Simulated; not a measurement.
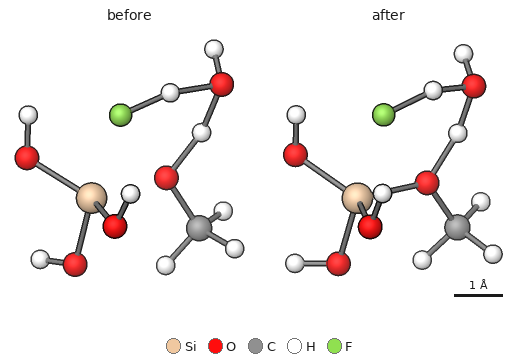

The structure of CH9FO5Si (coarse preliminary run) before (left) and after (right) a saddle-point search, at one scale.

Style: ball-and-stick. Shown at a tilt.

The reaction that was planned forms Si1–F8, H7–O10, O2–H9 and breaks Si1–O2, H7–F8, H9–O10 (atoms numbered from 1 in input order).

Method: RKS PBE0-D4/def2-SVP.

Input
```yaml
crystal:
  periodic: [false, false, false]
  atoms:
    - {symbol: Si, position_ang: [0.703020, 0.886704, 0.601844]}
    - {symbol: O, position_ang: [-0.012944, -0.815587, -0.320725]}
    - {symbol: C, position_ang: [0.731967, -1.372712, -1.380380]}
    - {symbol: O, position_ang: [2.279631, 0.506103, 0.263697]}
    - {symbol: O, position_ang: [0.520278, 2.219564, -0.339724]}
    - {symbol: O, position_ang: [0.747253, 0.784976, 2.250694]}
    - {symbol: H, position_ang: [-2.052598, 0.362899, 0.326427]}
    - {symbol: F, position_ang: [-1.270507, 1.066220, 0.910835]}
    - {symbol: H, position_ang: [-1.276247, -0.848081, -0.492345]}
    - {symbol: O, position_ang: [-2.517923, -0.568680, -0.401085]}
    - {symbol: H, position_ang: [1.803809, -1.278243, -1.163802]}
    - {symbol: H, position_ang: [0.472494, -2.439259, -1.484506]}
    - {symbol: H, position_ang: [0.526200, -0.863018, -2.338296]}
    - {symbol: H, position_ang: [2.724424, 0.127025, 1.027655]}
    - {symbol: H, position_ang: [-0.385600, 2.543212, -0.337299]}
    - {symbol: H, position_ang: [-0.115087, 0.906113, 2.660161]}
    - {symbol: H, position_ang: [-2.878170, -1.217136, 0.216948]}
basis:
  gaussian: {orbitals: def2-SVP}
hamiltonian: {xc: pbe0, dispersion: d4}
saddle:
  f_tol: 0.04
  max_steps: 70
  order_check: false
  mode_guess:
    - [-0.6372, 0.9141, 0.6010]
    - [-1.3374, -0.8501, -0.5815]
    - [0.0000, 0.0000, 0.0000]
    - [0.0000, 0.0000, 0.0000]
    - [0.0000, 0.0000, 0.0000]
    - [0.0000, 0.0000, 0.0000]
    - [-1.0163, -1.3179, -1.0584]
    - [1.6340, 0.4950, 0.3316]
    - [1.9637, -0.1935, 0.0630]
    - [-0.6068, 0.9523, 0.6442]
    - [0.0000, 0.0000, 0.0000]
    - [0.0000, 0.0000, 0.0000]
    - [0.0000, 0.0000, 0.0000]
    - [0.0000, 0.0000, 0.0000]
    - [0.0000, 0.0000, 0.0000]
    - [0.0000, 0.0000, 0.0000]
    - [0.0000, 0.0000, 0.0000]
```

### Summarise the run.

The search converged after 28 steps with a largest force component of 0.0051 eV/Å and a curvature of −4.11 eV/Å² along the mode that it followed. The atom that moves furthest after the best rigid fit is O2 (0.29 Å). Largest moves by element: O 0.29 Å, H 0.26 Å, Si 0.17 Å, F 0.13 Å, C 0.03 Å. Among the contacts that change: Si1–O2 2.064 → 1.759 Å, Si1–C3 3.006 → 2.813 Å, H7–O10 1.270 → 1.098 Å, H9–O10 1.276 → 1.140 Å. Among the angles between lasting bonds that change: H7–O10–H9 81.1° → 85.5°, O5–Si1–O6 128.7° → 124.5°, H9–O10–H17 105.2° → 107.8°. Among other motions, groups turn about Si1–O4 by about 30°, O2–C3 by about 20°.

Run time: the run behind this (17 atoms in its input) took 2.9 min on one NVIDIA H100 GPU, with 2 threads (processor not recorded). The GPU was shared, and the program was a development build.
